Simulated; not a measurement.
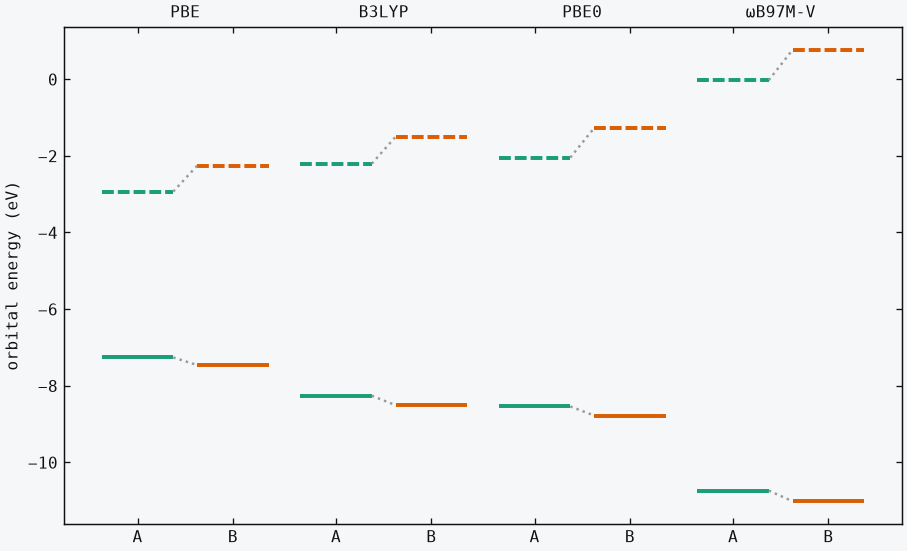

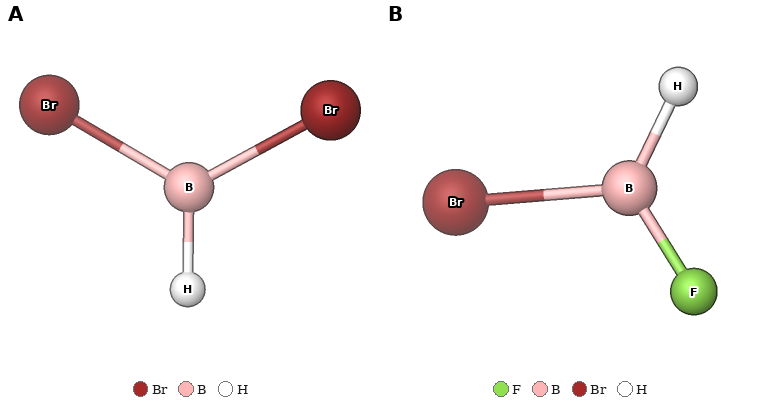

One change: A, BHBr₂ (SMILES BrBBr), becomes B, BHBrF (SMILES FBBr). Br on B is replaced by F. HOMO (solid) and LUMO (dashed) computed in def2-TZVPP at PBE0-D4/def2-TZVP geometries, both minima by their frequencies, gas phase. Empty levels above zero depend strongly on the basis.

Question: What does the change do to HOMO and LUMO?

Answer: PBE: the HOMO falls by 0.20 eV, the LUMO rises by 0.67 eV, and the separation goes from 4.33 to 5.20 eV. B3LYP: the HOMO falls by 0.24 eV, the LUMO rises by 0.70 eV, and the separation goes from 6.06 to 7.00 eV. PBE0: the HOMO falls by 0.24 eV, the LUMO rises by 0.77 eV, and the separation goes from 6.50 to 7.50 eV. ωB97M-V: the HOMO falls by 0.28 eV, the LUMO rises by 0.79 eV, and the separation goes from 10.71 to 11.79 eV.

Question: Do the functionals agree on the effect?

Answer: They agree on the direction for both levels; the HOMO shift lies between −0.28 and −0.20 eV and the LUMO shift between 0.67 and 0.79 eV, while the separations themselves differ by up to 6.6 eV between functionals.
